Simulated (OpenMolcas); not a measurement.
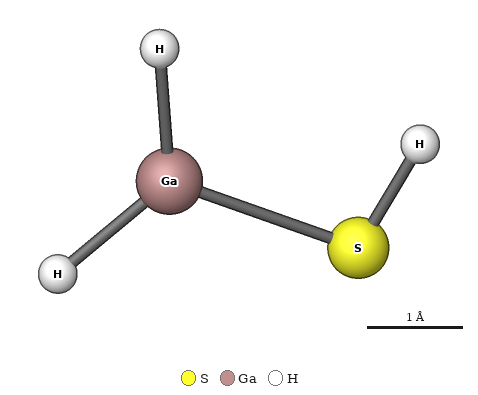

*The structure (ball-and-stick view, seen at a tilt). Sticks mark near contacts.*

## Excited-state calculation of GaH$_{3}$S (part 1 of 3)

System: GaH$_{3}$S, SMILES [SH][GaH2].
Method: CASPT2/ANO-S-VDZ (OpenMolcas 26.06).

The geometry comes from this level: PBE0-D4/def2-TZVP.

**What the program printed**
```
--- Start Module: gateway ---

                                              &GATEWAY

                       available to each process: 1.9 GB of memory, 1 thread

++    Symmetry information:
      ---------------------

                    Character Table for C1

                             E
                    a        1  x, y, xy, Rz, z, xz, Ry, yz, Rx, I
--

++    Basis set information:
      ----------------------

      Basis set label: S.ANO-S...4S3P.

      Electronic valence basis set:
      ------------------
      Associated Effective Charge  16.000000 au
      Associated Actual Charge     16.000000 au
      Nuclear Model: Point charge

      Shell  nPrim  nBasis  Cartesian Spherical Contaminant
         s      13       4        X
         p      10       3        X

      Basis set label: GA.ANO-S...5S4P1D.

      Electronic valence basis set:
      ------------------
      Associated Effective Charge  31.000000 au
      Associated Actual Charge     31.000000 au
      Nuclear Model: Point charge

      Shell  nPrim  nBasis  Cartesian Spherical Contaminant
         s      17       5        X
         p      15       4        X
         d       9       1                 X

      Basis set label: H.ANO-S...2S.

      Electronic valence basis set:
      ------------------
      Associated Effective Charge   1.000000 au
      Associated Actual Charge      1.000000 au
      Nuclear Model: Point charge

      Shell  nPrim  nBasis  Cartesian Spherical Contaminant
         s       7       2        X
--

++    Molecular structure info:
      -------------------------

                    ************************************************
                    **** Cartesian Coordinates / bohr, angstrom ****
                    ************************************************

     Center  Label                x              y              z                     x              y              z
        1      S1               0.073699      -2.746339       1.293329              0.039000      -1.453300       0.684400
        2      GA2             -0.622287       0.818629      -0.724521             -0.329300       0.433200      -0.383400
        3      H3               2.388236      -2.094572       2.103832              1.263800      -1.108400       1.113300
        4      H4              -3.233699       1.006279      -2.074730             -1.711200       0.532500      -1.097900
        5      H5               1.488159       2.876919      -0.676144              0.787500       1.522400      -0.357800

                    ***************************************
                    *    InterNuclear Distances / bohr    *
                    ***************************************

               1 S1            2 GA2           3 H3            4 H4            5 H5
    1 S1       0.000000
    2 GA2      4.155131        0.000000
    3 H3       2.537478        5.054659        0.000000
    4 H4       6.030327        2.945803        7.660406        0.000000
    5 H5       6.123769        2.948369        5.766640        5.267949        0.000000

                    *******************************************
                    *    InterNuclear Distances / angstrom    *
                    *******************************************

               1 S1            2 GA2           3 H3            4 H4            5 H5
    1 S1       0.000000
    2 GA2      2.198801        0.000000
    3 H3       1.342776        2.674810        0.000000
    4 H4       3.191112        1.558852        4.053712        0.000000
    5 H5       3.240559        1.560210        3.051574        2.787679        0.000000

                    **************************************
                    *    Valence Bond Angles / degree    *
                    **************************************
                          Atom centers                 Phi
                      4 H4       2 GA2      5 H5       126.70
--

            Nuclear Potential Energy            158.60645754 au

--- Stop Module: gateway /rc=_RC_ALL_IS_WELL_ ---
--- Module gateway spent 5 seconds ---

--- Start Module: seward ---

                                              &SEWARD

                       available to each process: 1.9 GB of memory, 1 thread

               SEWARD will generate:
                  Multipole Moment integrals up to order  2
                  Kinetic Energy integrals
                  Nuclear Attraction integrals (point charge)
                  One-Electron Hamiltonian integrals
                  Velocity integrals
                  Orbital angular momentum around ( -0.3838  -0.2846  -0.0889 )
                  Velocity quadrupole around ( -0.3838  -0.2846  -0.0889 )
                  RI decomposed two-electron repulsion integrals stored Cholesky style
                   - acCD auxiliary basis
                   - CD Threshold:   1.00E-04

                   Integrals are discarded if absolute value <: 1.00E-14
                   Integral cutoff threshold is set to       <: 1.00E-16

            Nuclear Potential Energy            158.60645754 au

      Basis set specifications :
      Symmetry species         a
      Basis functions           41

--- Stop Module: seward /rc=_RC_ALL_IS_WELL_ ---
--- Module seward spent 2 seconds ---

--- Start Module: rasscf ---

                                              &RASSCF

                       available to each process: 1.9 GB of memory, 1 thread

      Header of the ONEINT file:
      --------------------------

      OrdInt status: non-squared

      Cartesian coordinates in angstrom:
      -----------------------------------------------------
      No.  Label        X            Y            Z
      -----------------------------------------------------
       1   S1         0.03900000  -1.45330000   0.68440000
       2   GA2       -0.32930000   0.43320000  -0.38340000
       3   H3         1.26380000  -1.10840000   1.11330000
       4   H4        -1.71120000   0.53250000  -1.09790000
       5   H5         0.78750000   1.52240000  -0.35780000
      -----------------------------------------------------
      Nuclear repulsion energy =  158.60645754

++    Wave function specifications:
      -----------------------------

      Number of closed shell electrons          48
      Number of electrons in active shells       2
      Max number of holes in RAS1 space          0
      Max nr of electrons in RAS3 space          0
      Number of inactive orbitals               24
      Number of active orbitals                  2
      Number of secondary orbitals              15
      Spin quantum number                      0.0
      State symmetry                             1
--

++    Orbital specifications:
      -----------------------

      Symmetry species                           1
                                                 a
      Frozen orbitals                            0
      Inactive orbitals                         24
      Active orbitals                            2
      RAS1 orbitals                              0
      RAS2 orbitals                              2
      RAS3 orbitals                              0
      Secondary orbitals                        15
      Deleted orbitals                           0
      Number of basis functions                 41
--

++    CI expansion specifications:
      ----------------------------

      Number of CSFs                             3
      Number of spin combinations                3
      Number of determinants                     4
      Number of root(s) required                 3
      Root chosen for geometry opt.              3
      CI roots used                              1     2     3
      weights                                0.333 0.333 0.333
      highest root included in the CI            3
      max. size of the explicit Hamiltonian      3
--

++    Optimization specifications:
      ----------------------------

      RASSCF algorithm: LK RI/DF
      Maximum number of macro iterations       200
      Maximum number of SX iterations          100
      Threshold for RASSCF energy            1.000E-06
      Threshold for max MO rotation          1.000E-02
      Threshold for max BLB element          1.000E-03
      Level shift parameter                  5.000E-01
      Make Quasi-Newton update
--

      The MO-coefficients are taken from the file:
      step2.RasOrb
      Title: RASSCF average (pseudo-natural) orbitals

      Total molecular charge    0.00

      ************************************************************************************************************************
      *                                            Wave function control section                                             *
      ************************************************************************************************************************

                                         RASSCF iterations: Energy and convergence statistics
                                         ----------------------------------------------------

          iter iter root      energy       change     param      element    value   shift minimum  type update hh:mm:ss
 Nr of preliminary CI iterations:   1
      Total energies have been shifted. Add                -2000.00 au
        1   1    3    0  -322.25075646    0.00E+00  -1.32E-05   23  27 1  1.31E-05   0.29   0.00    SX    NO    0:00:00
        2   1    3    0  -322.25075646   -1.76E-09   8.80E-06   24  31 1  6.57E-06   0.29   0.00    SX    NO    0:00:00
        3   1    3    0  -322.25075646   -7.13E-10   7.81E-06   25  29 1  5.14E-06   0.29   0.00    SX    NO    0:00:00
        4   1    3    0  -322.25075646   -4.02E-10   6.90E-06   25  29 1  4.54E-06   0.29   0.00    SX    NO    0:00:00
      Convergence after  4 iterations
        5   1    3    0  -322.25075646   -2.63E-10   6.90E-06   25  29 1  4.00E-06   0.29   0.00    SX    NO    0:00:00

      ************************************************************************************************************************
                                                      Wave function printout:
                       occupation of active orbitals, and spin coupling of open shells (u,d: Spin up or down)
      ************************************************************************************************************************

      Note: transformation to natural orbitals
      has been made, which may change the order of the CSFs.

      printout of CI-coefficients larger than  0.05 for root  1
      energy=   -2322.513809
      conf/sym  11     Coeff  Weight
             1  20   0.13400 0.01796
             2  ud   0.52280 0.27332
             3  02   0.84186 0.70872

      printout of CI-coefficients larger than  0.05 for root  2
      energy=   -2322.279219
      conf/sym  11     Coeff  Weight
             1  20   0.59545 0.35456
             2  ud   0.63658 0.40523
             3  02  -0.49010 0.24020

      printout of CI-coefficients larger than  0.05 for root  3
      energy=   -2321.959241
      conf/sym  11     Coeff  Weight
             1  20   0.79214 0.62748
             2  ud  -0.56696 0.32144
             3  02   0.22600 0.05108

      Natural orbitals and occupation numbers for root  1
      sym 1:   0.001138   1.998862

      Natural orbitals and occupation numbers for root  2
      sym 1:   1.148570   0.851430

      Natural orbitals and occupation numbers for root  3
      sym 1:   1.999330   0.000670

      ************************************************************************************************************************
      *                                                    Final results                                                     *
      ************************************************************************************************************************

++    Final optimization conditions:
      ------------------------------

      Average CI energy                           -2322.25075646
      RASSCF energy for state  3                  -2321.95924066
      Super-CI energy                                -0.00000000
      RASSCF energy change                           -0.00000000
      Max change in MO coefficients              -1.750E-05
      Max non-diagonal density matrix element     6.895E-06
      Maximum BLB matrix element                  4.003E-06
      (orbital pair  25,  29 in symmetry   1)
      Norm of electronic gradient            1.336E-01
--

      Final state energy(ies):
      ------------------------

::    RASSCF root number  1 Total energy:  -2322.51380932
::    RASSCF root number  2 Total energy:  -2322.27921941
::    RASSCF root number  3 Total energy:  -2321.95924066

++    Molecular orbitals:
      -------------------

      Pseudonatural active orbitals and approximate occupation numbers

      MOLECULAR ORBITALS FOR SYMMETRY SPECIES 1: a

      INDEX  ENERGY  OCCUPATION COEFFICIENTS ...
          1 -378.8445    2.0000
                14 GA2    1s     ( 0.9948)  15 GA2    2s     (-0.1014)
          2  -92.0141    2.0000
                 1 S1     1s     ( 0.9990)
          3  -48.1997    2.0000
                14 GA2    1s     ( 0.1015)  15 GA2    2s     ( 0.9864)  16 GA2    3s     (-0.1293)
          4  -42.5279    2.0000
                19 GA2    2px    (-0.4027)  23 GA2    2py    ( 0.2454)  27 GA2    2pz    ( 0.8817)
          5  -42.5275    2.0000
                19 GA2    2px    (-0.1655)  23 GA2    2py    ( 0.9279)  27 GA2    2pz    (-0.3338)
          6  -42.5269    2.0000
                19 GA2    2px    ( 0.9001)  23 GA2    2py    ( 0.2804)  27 GA2    2pz    ( 0.3331)
          7   -9.0264    2.0000
                 2 S1     2s     ( 0.9988)
          8   -6.7069    2.0000
                 5 S1     2px    ( 0.8684)   8 S1     2py    (-0.1216)  11 S1     2pz    ( 0.4806)
          9   -6.7054    2.0000
                 5 S1     2px    ( 0.1226)   8 S1     2py    ( 0.9919)
         10   -6.7032    2.0000
                 5 S1     2px    (-0.4803)  11 S1     2pz    ( 0.8765)
         11   -6.4323    2.0000
                15 GA2    2s     ( 0.1293)  16 GA2    3s     ( 0.9915)
         12   -4.5268    2.0000
                20 GA2    3px    ( 0.2932)  24 GA2    3py    ( 0.8808)  28 GA2    3pz    (-0.3714)
         13   -4.5257    2.0000
                20 GA2    3px    ( 0.8898)  24 GA2    3py    (-0.1095)  28 GA2    3pz    ( 0.4427)
         14   -4.5213    2.0000
                20 GA2    3px    (-0.3493)  24 GA2    3py    ( 0.4603)  28 GA2    3pz    ( 0.8160)
         15   -1.2447    2.0000
                31 GA2    3d2-   ( 0.3413)  32 GA2    3d1-   ( 0.5923)  35 GA2    3d2+   ( 0.7106)
         16   -1.2406    2.0000
                31 GA2    3d2-   (-0.7899)  33 GA2    3d0    ( 0.1933)  34 GA2    3d1+   ( 0.4714)  35 GA2    3d2+   ( 0.3264)

         17   -1.2352    2.0000
                32 GA2    3d1-   ( 0.1141)  33 GA2    3d0    (-0.7699)  34 GA2    3d1+   ( 0.5755)  35 GA2    3d2+   (-0.2329)

         18   -1.2344    2.0000
                31 GA2    3d2-   ( 0.3685)  32 GA2    3d1-   (-0.7360)  34 GA2    3d1+   ( 0.3665)  35 GA2    3d2+   ( 0.4220)

         19   -1.2330    2.0000
                31 GA2    3d2-   ( 0.3348)  32 GA2    3d1-   ( 0.2823)  33 GA2    3d0    ( 0.5975)  34 GA2    3d1+   ( 0.5523)
                35 GA2    3d2+   (-0.3821)
         20   -1.0197    2.0000
                 3 S1     3s     ( 0.8452)  32 GA2    3d1-   ( 0.1025)  36 H3     1s     ( 0.1950)
         21   -0.6324    2.0000
                 6 S1     3px    (-0.3160)   9 S1     3py    ( 0.1632)  12 S1     3pz    (-0.2450)  17 GA2    4s     ( 0.4867)
                36 H3     1s     (-0.3484)  38 H4     1s     ( 0.2178)  40 H5     1s     ( 0.2354)
         22   -0.5718    2.0000
                 3 S1     3s     (-0.4587)   6 S1     3px    ( 0.4408)   9 S1     3py    ( 0.2424)  17 GA2    4s     ( 0.2478)
                25 GA2    4py    ( 0.1087)  36 H3     1s     ( 0.4035)  38 H4     1s     ( 0.1916)  40 H5     1s     ( 0.2439)
```

The OpenMolcas run behind this (5 atoms in its input) took 14 s on one thread of Intel Xeon at 2.5 GHz (Skylake/Cascade Lake). Launch command: `pymolcas step4.inp > step4.log`. The host was shared with other jobs.
